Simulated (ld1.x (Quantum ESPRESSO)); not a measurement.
**F: generating and testing an RRKJ potential**

Aim: build the potential from the settings below, then test how well it stands in for the atom: other configurations, scattering, ghost states and the plane-wave cutoff that it needs.

Method: ld1.x (Quantum ESPRESSO) 7.5, PBE, scalar-relativistic.

## 1. The atom and the settings

Typed settings, in words:

```json
{
  "element": "fluorine (F, Z = 9)",
  "type": "norm-conserving RRKJ (Kleinman–Bylander form)",
  "frozen core": "[He]",
  "valence charge": "7",
  "reference configuration": "2s2 2p5",
  "partial waves": "2p (bound): rc 1.15 bohr; 3d channel at -0.15 Ry: rc 1.10 bohr; 2s (bound): rc 0.70 bohr",
  "local potential": "the s channel",
  "core correction": "Bessel-smoothed model core inside 0.40 bohr"
}
```

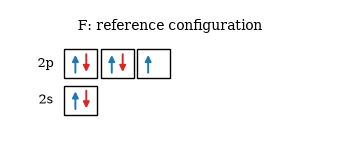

The outer shells as boxes. The arrows follow Hund's rule for the drawing; the calculation itself is spin-unpolarised.

An earlier all-electron run gives the scale for the radii.

All-electron outer shells of the reference configuration (PBE, scalar-relativistic, ld1.x):

```
shell  level (eV)  outermost node (bohr)  outermost maximum (bohr)
   1s     -663.37                      –                      0.11
   2s      -29.90                   0.24                      0.76
   2p      -11.11                      –                      0.71
```

## 2. Generation

F.in

```
 &input
   title='F', zed=9., rel=1, dft='PBE', iswitch=3,
   config='[He] 2s2 2p5 3d-2',
   nld=3, rlderiv=1.25, eminld=-4.0, emaxld=5.0, deld=0.02
 /
 &inputp
   pseudotype=2, tm=.false., lloc=0,
   nlcc=.true., new_core_ps=.true., rcore=0.40,
   file_pseudopw='F.UPF', file_wfcaegen='ae.wfc', file_wfcncgen='nc.wfc', file_beta='beta', file_chi='chi'
 /
3
2P  2  1   5.00   0.00  1.15  1.15  0.0
3D  3  2  -2.00  -0.15  1.10  1.10  0.0
2S  1  0   2.00   0.00  0.70  0.70  0.0
 &test
   configts(1)='2s2 2p5'
 /
```

On the command line:

```
$ ld1.x < F.in > F.out
```

What the program wrote to F.out (without the banner and most projector matrices):

```text
     Program LD1 v.7.5
     --------------------------- All-electron run ----------------------------

     F
     scalar relativistic calculation

     atomic number is  9.00
     dft =PBE   lsd =0 sic =0 latt =0  beta=0.20 tr2=1.0E-14
     Exchange-correlation= PBE
                           (   1   4   3   4   0   0   0)
     mesh =1105 r(mesh) =  99.76081 a.u. xmin = -7.00 dx = 0.01250
     1 Ry =  13.60569312 eV, c = 137.03599908

     n l     nl                  e(Ry)          e(Ha)          e(eV)
     1 0     1S 1( 2.00)       -48.7570       -24.3785      -663.3734
     2 0     2S 1( 2.00)        -2.1976        -1.0988       -29.8996
     2 1     2P 1( 5.00)        -0.8167        -0.4083       -11.1117

     final scf error:  7.2E-15 reached in  26 iterations

     Etot =    -199.489330 Ry,     -99.744665 Ha,   -2714.190601 eV

     Ekin =     199.322998 Ry,      99.661499 Ha,    2711.927537 eV
     Encl =    -477.724055 Ry,    -238.862027 Ha,   -6499.766885 eV
     Eh   =      99.339620 Ry,      49.669810 Ha,    1351.584389 eV
     Exc  =     -20.427893 Ry,     -10.213946 Ha,    -277.935642 eV

     normalization and overlap integrals

     s(1S/1S) =  1.000000  <r> =   0.1763  <r2> =    0.0420  r(max) =   0.1139
     s(2S/2S) =  1.000000  <r> =   1.0034  <r2> =    1.2282  r(max) =   0.7617
     s(2P/2P) =  1.000000  <r> =   1.1050  <r2> =    1.6384  r(max) =   0.7066

     ------------------------ End of All-electron run ------------------------

     --------------------- Generating NC pseudopotential ---------------------

      Generating local pot.: lloc=0, matching radius rcloc =   0.7000

      Computing core charge for nlcc:

       r > 0.40 : true rho core
      Core charge pseudized with two Bessel functions
      Integrated core pseudo-charge :   0.85

      Wfc   2P  rcut= 1.136  Estimated cut-off energy=      136.65 Ry
      This function has    0 nodes for 0 < r <    1.136

      Wfc   3D  rcut= 1.108  Estimated cut-off energy=      179.50 Ry
      This function has    0 nodes for 0 < r <    1.108

     ------------------- End of pseudopotential generation -------------------

     [... the all-electron block is printed once more ...]


     Computing logarithmic derivative in   1.24800
     Computing logarithmic derivative in   1.24800
     Computing the partial wave expansion
       no projector for channel:   0
     R is outside the sphere for l=    1 j= 0.00
     R is outside the sphere for l=    2 j= 0.00

     ---------------------- Testing the pseudopotential ----------------------

     F
     scalar relativistic calculation

     atomic number is  9.00   valence charge is  7.00
     dft =PBE   lsd =0 sic =0 latt =0  beta=0.20 tr2=1.0E-14
     mesh =1105 r(mesh) =  99.76081 xmin = -7.00 dx = 0.01250

     n l     nl             e AE (Ry)        e PS (Ry)    De AE-PS (Ry)
     1 0     2S   1( 2.00)       -2.19758       -2.19765        0.00007
     2 1     2P   1( 5.00)       -0.81670       -0.81670        0.00001

     eps = 4.6E-15  iter = 23

     Etot =    -199.489330 Ry,     -99.744665 Ha,   -2714.190601 eV
     Etotps =   -50.418685 Ry,     -25.209342 Ha,    -685.981154 eV

     Ekin =      34.158524 Ry,      17.079262 Ha,     464.750397 eV
     Encl =    -100.960160 Ry,     -50.480080 Ha,   -1373.632952 eV
     Ehrt =      42.094547 Ry,      21.047273 Ha,     572.725485 eV
     Ecxc =     -11.671439 Ry,      -5.835720 Ha,    -158.798019 eV
     (Ecc =      -2.383915 Ry,      -1.191958 Ha,     -32.434822 eV)
     Epseu=     -14.040157 Ry,      -7.020078 Ha,    -191.026066 eV

     ---------------------- End of pseudopotential test ----------------------
```

It took 1.9 s on 1 thread, shared host. This counts the later configuration tests of the new file too.

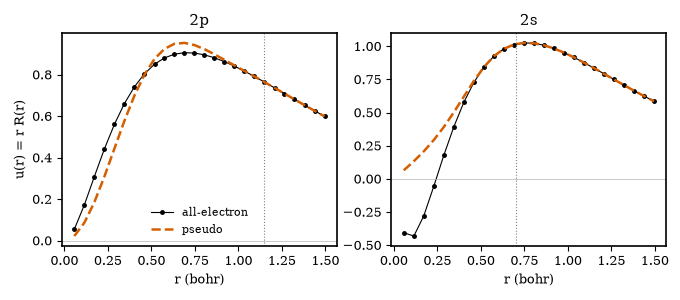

Bound waves of the atom and their pseudo partners (2p, 2s), with the matching radii dotted. The curves join 26 sampled radii.

## 3. Transferability test

F.test.in

```
 &input
   title='F', zed=9., rel=1, dft='PBE', iswitch=2,
   config='[He] 2s2 2p5 3d-2'
 /
 &test
   file_pseudo='F.UPF', nconf=8,
   configts(1)='2s2 2p5',
   configts(2)='2s2 2p4',
   configts(3)='2s2 2p3',
   configts(4)='2s2 2p2',
   configts(5)='2s2 2p5.3',
   configts(6)='2s1 2p6',
   configts(7)='2s1 2p5',
   configts(8)='2s2 2p1'
 /
```

On the command line:

```
$ ld1.x < F.test.in > F.test.out
```

F.test.out, the pseudopotential blocks:

```text
     ---------------------- Testing the pseudopotential ----------------------

     F
     scalar relativistic calculation

     atomic number is  9.00   valence charge is  7.00
     dft =PBE   lsd =0 sic =0 latt =0  beta=0.20 tr2=1.0E-14
     mesh =1105 r(mesh) =  99.76081 xmin = -7.00 dx = 0.01250

     n l     nl             e AE (Ry)        e PS (Ry)    De AE-PS (Ry)
     1 0     2S   1( 2.00)       -2.19758       -2.19765        0.00007
     2 1     2P   1( 5.00)       -0.81670       -0.81670        0.00001

     eps = 7.4E-15  iter = 17

     Etot =    -199.489330 Ry,     -99.744665 Ha,   -2714.190600 eV
     Etotps =   -50.418683 Ry,     -25.209342 Ha,    -685.981135 eV

     Ekin =      34.158525 Ry,      17.079262 Ha,     464.750408 eV
     Encl =    -100.960159 Ry,     -50.480080 Ha,   -1373.632942 eV
     Ehrt =      42.094546 Ry,      21.047273 Ha,     572.725478 eV
     Ecxc =     -11.671439 Ry,      -5.835719 Ha,    -158.798017 eV
     (Ecc =      -2.383915 Ry,      -1.191958 Ha,     -32.434822 eV)
     Epseu=     -14.040157 Ry,      -7.020078 Ha,    -191.026063 eV

     ---------------------- End of pseudopotential test ----------------------

     ---------------------- Testing the pseudopotential ----------------------

     F
     scalar relativistic calculation

     atomic number is  9.00   valence charge is  7.00
     dft =PBE   lsd =0 sic =0 latt =0  beta=0.20 tr2=1.0E-14
     mesh =1105 r(mesh) =  99.76081 xmin = -7.00 dx = 0.01250

     n l     nl             e AE (Ry)        e PS (Ry)    De AE-PS (Ry)
     1 0     2S   1( 2.00)       -3.48292       -3.48473        0.00181
     2 1     2P   1( 4.00)       -2.08065       -2.07897       -0.00168

     eps = 6.8E-16  iter = 12

     Etot =    -198.064175 Ry,     -99.032087 Ha,   -2694.800379 eV
     Etotps =   -48.993935 Ry,     -24.496968 Ha,    -666.596451 eV
     dEtot_ae =       1.425155 Ry
     dEtot_ps =       1.424748 Ry,   Delta E=       0.000407 Ry

     Ekin =      31.928798 Ry,      15.964399 Ha,     434.413421 eV
     Encl =     -90.783567 Ry,     -45.391783 Ha,   -1235.173347 eV
     Ehrt =      33.549060 Ry,      16.774530 Ha,     456.458213 eV
     Ecxc =     -10.638206 Ry,      -5.319103 Ha,    -144.740167 eV
     (Ecc =      -2.383915 Ry,      -1.191958 Ha,     -32.434822 eV)
     Epseu=     -13.050020 Ry,      -6.525010 Ha,    -177.554571 eV

     ---------------------- End of pseudopotential test ----------------------

     ---------------------- Testing the pseudopotential ----------------------

     F
     scalar relativistic calculation

     atomic number is  9.00   valence charge is  7.00
     dft =PBE   lsd =0 sic =0 latt =0  beta=0.20 tr2=1.0E-14
     mesh =1105 r(mesh) =  99.76081 xmin = -7.00 dx = 0.01250

     n l     nl             e AE (Ry)        e PS (Ry)    De AE-PS (Ry)
     1 0     2S   1( 2.00)       -4.99731       -4.99853        0.00122
     2 1     2P   1( 3.00)       -3.60167       -3.59060       -0.01108  !

     eps = 5.9E-15  iter =  9

     Etot =    -195.242940 Ry,     -97.621470 Ha,   -2656.415526 eV
     Etotps =   -46.177975 Ry,     -23.088987 Ha,    -628.283351 eV
     dEtot_ae =       4.246390 Ry
     dEtot_ps =       4.240709 Ry,   Delta E=       0.005681 Ry

     Ekin =      28.105951 Ry,      14.052975 Ha,     382.400944 eV
     Encl =     -78.538983 Ry,     -39.269492 Ha,   -1068.577302 eV
     Ehrt =      24.869392 Ry,      12.434696 Ha,     338.365318 eV
     Ecxc =      -9.373115 Ry,      -4.686557 Ha,    -127.527725 eV
     (Ecc =      -2.383915 Ry,      -1.191958 Ha,     -32.434822 eV)
     Epseu=     -11.241220 Ry,      -5.620610 Ha,    -152.944587 eV

     ---------------------- End of pseudopotential test ----------------------

     ---------------------- Testing the pseudopotential ----------------------

     F
     scalar relativistic calculation

     atomic number is  9.00   valence charge is  7.00
     dft =PBE   lsd =0 sic =0 latt =0  beta=0.20 tr2=1.0E-14
     mesh =1105 r(mesh) =  99.76081 xmin = -7.00 dx = 0.01250

     n l     nl             e AE (Ry)        e PS (Ry)    De AE-PS (Ry)
     1 0     2S   1( 2.00)       -6.70364       -6.69649       -0.00715  !
     2 1     2P   1( 2.00)       -5.34782       -5.31034       -0.03748  !

     eps = 1.0E-16  iter =  9

     Etot =    -190.786158 Ry,     -95.393079 Ha,   -2595.777923 eV
     Etotps =   -41.743404 Ry,     -20.871702 Ha,    -567.947945 eV
     dEtot_ae =       8.703171 Ry
     dEtot_ps =       8.675279 Ry,   Delta E=       0.027892 Ry

     Ekin =      22.610472 Ry,      11.305236 Ha,     307.631149 eV
     Encl =     -64.671752 Ry,     -32.335876 Ha,    -879.904007 eV
     Ehrt =      16.768336 Ry,       8.384168 Ha,     228.144837 eV
     Ecxc =      -7.946696 Ry,      -3.973348 Ha,    -108.120309 eV
     (Ecc =      -2.383915 Ry,      -1.191958 Ha,     -32.434822 eV)
     Epseu=      -8.503765 Ry,      -4.251882 Ha,    -115.699616 eV

     ---------------------- End of pseudopotential test ----------------------

     ---------------------- Testing the pseudopotential ----------------------

     F
     scalar relativistic calculation

     atomic number is  9.00   valence charge is  7.00
     dft =PBE   lsd =0 sic =0 latt =0  beta=0.20 tr2=1.0E-14
     mesh =1105 r(mesh) =  99.76081 xmin = -7.00 dx = 0.01250

     n l     nl             e AE (Ry)        e PS (Ry)    De AE-PS (Ry)
     1 0     2S   1( 2.00)       -1.86725       -1.86688       -0.00038
     2 1     2P   1( 5.30)       -0.49676       -0.49674       -0.00002

     eps = 1.4E-15  iter = 16

     Etot =    -199.685554 Ry,     -99.842777 Ha,   -2716.860368 eV
     Etotps =   -50.614925 Ry,     -25.307463 Ha,    -688.651143 eV
     dEtot_ae =      -0.196224 Ry
     dEtot_ps =      -0.196242 Ry,   Delta E=       0.000018 Ry

     Ekin =      34.533437 Ry,      17.266719 Ha,     469.851348 eV
     Encl =    -103.508960 Ry,     -51.754480 Ha,   -1408.311141 eV
     Ehrt =      44.479741 Ry,      22.239871 Ha,     605.177713 eV
     Ecxc =     -11.922131 Ry,      -5.961065 Ha,    -162.208849 eV
     (Ecc =      -2.383915 Ry,      -1.191958 Ha,     -32.434822 eV)
     Epseu=     -14.197014 Ry,      -7.098507 Ha,    -193.160214 eV

     ---------------------- End of pseudopotential test ----------------------

     ---------------------- Testing the pseudopotential ----------------------

     F
     scalar relativistic calculation

     atomic number is  9.00   valence charge is  7.00
     dft =PBE   lsd =0 sic =0 latt =0  beta=0.20 tr2=1.0E-14
     mesh =1105 r(mesh) =  99.76081 xmin = -7.00 dx = 0.01250

     n l     nl             e AE (Ry)        e PS (Ry)    De AE-PS (Ry)
     1 0     2S   1( 1.00)       -2.23280       -2.23206       -0.00075
     2 1     2P   1( 6.00)       -0.84819       -0.84963        0.00144

     eps = 3.7E-15  iter = 24

     Etot =    -198.106554 Ry,     -99.053277 Ha,   -2695.376983 eV
     Etotps =   -49.036974 Ry,     -24.518487 Ha,    -667.182015 eV
     dEtot_ae =       1.382775 Ry
     dEtot_ps =       1.381710 Ry,   Delta E=       0.001065 Ry

     Ekin =      38.231198 Ry,      19.115599 Ha,     520.161948 eV
     Encl =    -100.528212 Ry,     -50.264106 Ha,   -1367.755999 eV
     Ehrt =      41.845565 Ry,      20.922783 Ha,     569.337920 eV
     Ecxc =     -11.623683 Ry,      -5.811841 Ha,    -158.148262 eV
     (Ecc =      -2.383915 Ry,      -1.191958 Ha,     -32.434822 eV)
     Epseu=     -16.961842 Ry,      -8.480921 Ha,    -230.777622 eV

     ---------------------- End of pseudopotential test ----------------------

     ---------------------- Testing the pseudopotential ----------------------

     F
     scalar relativistic calculation

     atomic number is  9.00   valence charge is  7.00
     dft =PBE   lsd =0 sic =0 latt =0  beta=0.20 tr2=1.0E-14
     mesh =1105 r(mesh) =  99.76081 xmin = -7.00 dx = 0.01250

     n l     nl             e AE (Ry)        e PS (Ry)    De AE-PS (Ry)
     1 0     2S   1( 1.00)       -3.49542       -3.49899        0.00357
     2 1     2P   1( 5.00)       -2.08974       -2.09298        0.00324

     eps = 3.0E-16  iter = 14

     Etot =    -196.660171 Ry,     -98.330085 Ha,   -2675.697933 eV
     Etotps =   -47.588044 Ry,     -23.794022 Ha,    -647.468323 eV
     dEtot_ae =       2.829159 Ry
     dEtot_ps =       2.830639 Ry,   Delta E=      -0.001481 Ry

     Ekin =      36.403731 Ry,      18.201866 Ha,     495.297999 eV
     Encl =     -90.541292 Ry,     -45.270646 Ha,   -1231.877037 eV
     Ehrt =      33.455736 Ry,      16.727868 Ha,     455.188481 eV
     Ecxc =     -10.618391 Ry,      -5.309196 Ha,    -144.470574 eV
     (Ecc =      -2.383915 Ry,      -1.191958 Ha,     -32.434822 eV)
     Epseu=     -16.287828 Ry,      -8.143914 Ha,    -221.607191 eV

     ---------------------- End of pseudopotential test ----------------------

     ---------------------- Testing the pseudopotential ----------------------

     F
     scalar relativistic calculation

     atomic number is  9.00   valence charge is  7.00
     dft =PBE   lsd =0 sic =0 latt =0  beta=0.20 tr2=1.0E-14
     mesh =1105 r(mesh) =  99.76081 xmin = -7.00 dx = 0.01250

     n l     nl             e AE (Ry)        e PS (Ry)    De AE-PS (Ry)
     1 0     2S   1( 2.00)       -8.57765       -8.54649       -0.03116  !
     2 1     2P   1( 1.00)       -7.29740       -7.20376       -0.09364  !

     eps = 2.4E-15  iter =  7

     Etot =    -184.479831 Ry,     -92.239915 Ha,   -2509.975963 eV
     Etotps =   -35.499320 Ry,     -17.749660 Ha,    -482.992857 eV
     dEtot_ae =      15.009499 Ry
     dEtot_ps =      14.919363 Ry,   Delta E=       0.090136 Ry

     Ekin =      15.414762 Ry,       7.707381 Ha,     209.728525 eV
     Encl =     -49.524949 Ry,     -24.762474 Ha,    -673.821255 eV
     Ehrt =       9.802596 Ry,       4.901298 Ha,     133.371111 eV
     Ecxc =      -6.426494 Ry,      -3.213247 Ha,     -87.436904 eV
     (Ecc =      -2.383915 Ry,      -1.191958 Ha,     -32.434822 eV)
     Epseu=      -4.765236 Ry,      -2.382618 Ha,     -64.834335 eV

     ---------------------- End of pseudopotential test ----------------------
```

Energies count from the reference configuration 2s2 2p5; the error is all-electron less pseudo.

```tsv
valence configuration	charge	ΔE all-electron (eV)	error AE − PS (meV)
2s2 2p4	+1	19.390	+5.5
2s2 2p3	+2	57.775	+77
2s2 2p2	+3	118.413	+379
2s2 2p5.3	-0.3	-2.670	+0.2
2s1 2p6	0	18.814	+14
2s1 2p5	+1	38.493	-20
2s2 2p1	+4	204.215	+1226
```

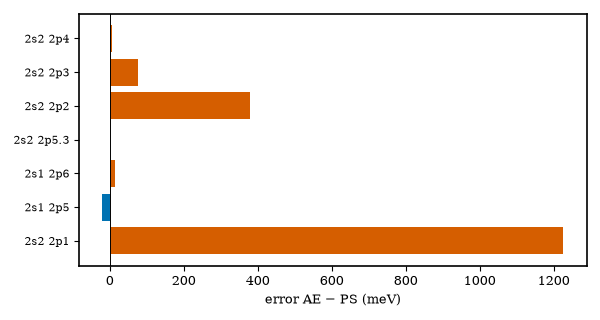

Error of the potential in each test configuration.

## 4. Does it scatter like the atom?

Taken from the files of the generation run. The phase is arctan(r·u′/u) with u = r·R, unwrapped, with energies in Ry. A pole is an energy at which the radial function vanishes at the test radius. The pseudo phase is shifted by a multiple of π to meet the all-electron one at the reference energy. Levels narrower than the energy grid can be missing from the poles. The last column is the largest difference on the grid between −1 and +1 Ry.

| channel | radius (bohr) | reference (Ry) | poles AE | poles PS | window around the reference with phases within 0.05 rad (Ry) | largest difference near zero (rad) |
| --- | --- | --- | --- | --- | --- | --- |
| s | 1.25 | -2.20 | 0.86 | 0.85 | the whole range | 0.001 |
| p | 1.25 | -0.82 | 1.70 | 1.74 | the whole range | 0.003 |
| d | 1.25 | -0.15 | none | none | the whole range | 0.000 |

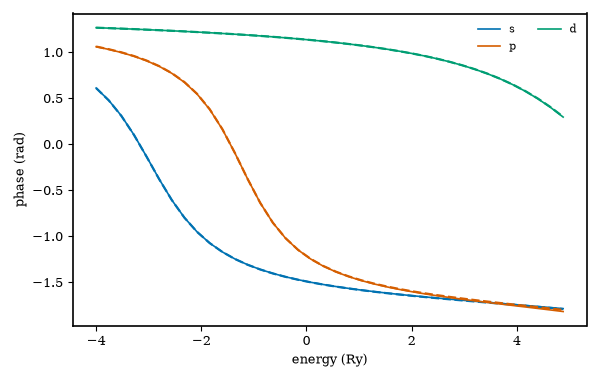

All-electron (solid) and pseudo (dashed) phases against energy.

## 5. Plane-wave convergence, by spherical Bessel functions

This step uses the generator's waves and projectors in a separate script. Basis: spherical Bessel functions vanishing at 20 bohr, q² up to the cutoff; potential fixed at the reference.

All-electron valence levels (Ry): 2p -0.8167, 2s -2.1976. The lowest levels of each channel (Ry) by cutoff; the last column sums, over occupied levels, occupation times the distance from the level at 400 Ry. A positive value is a state of the box, at any cutoff.

```csv
cutoff (Ry),p #1,d #1,s #1,f #1,Σ f·Δε (mRy)
8,-0.0098,0.0806,-1.8747,0.1213,4680.1
18,-0.1762,0.0806,-1.9403,0.1213,3717.1
35,-0.5215,0.0806,-2.0230,0.1213,1825.0
55,-0.7384,0.0806,-2.1352,0.1213,516.2
80,-0.8113,0.0806,-2.1825,0.1213,57.5
120,-0.8166,0.0806,-2.1928,0.1213,10.0
200,-0.8167,0.0806,-2.1959,0.1213,3.4
260,-0.8167,0.0806,-2.1974,0.1213,0.4
350,-0.8167,0.0806,-2.1975,0.1213,0.1
400,-0.8167,0.0806,-2.1976,0.1213,0.0
```

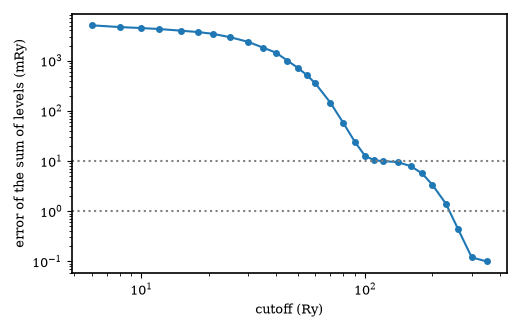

Occupation-weighted error of the valence levels against the cutoff; the dotted lines mark 10 and 1 mRy.

The sum stays within 10 mRy from 120 Ry and within 1 mRy from 260 Ry. The sum leaves out empty levels, which can need more. Ghost test: no level below the all-electron spectrum of its channel (p, d, s, f tested).

## 6. What came out

```
                                                quantity                   value
               cutoffs for 10 and 1 mRy, occupied levels       120 Ry and 260 Ry
                                            bound ghosts              none found
                            largest test error (AE − PS)  +1226 meV, for 2s2 2p1
largest phase difference near zero energy, channels read               0.003 rad
```

In words: By total energies transferability is poor: the largest error is 1226 meV on 204.2 eV, for 2s2 2p1. That test lies far up in energy; among those under 40 eV, nearer to bonding, the largest error is 20 meV. The potential is hard: the looser tolerance needs 120 Ry. The slowest level is 2s: taken alone it needs 230 Ry to come within 1 mRy, against 100 Ry for 2p. The Bessel-basis test finds no level below the valence levels. Near zero energy the phases of the channels with partial waves agree within 0.003 rad. All of this concerns the isolated atom, not yet a solid.
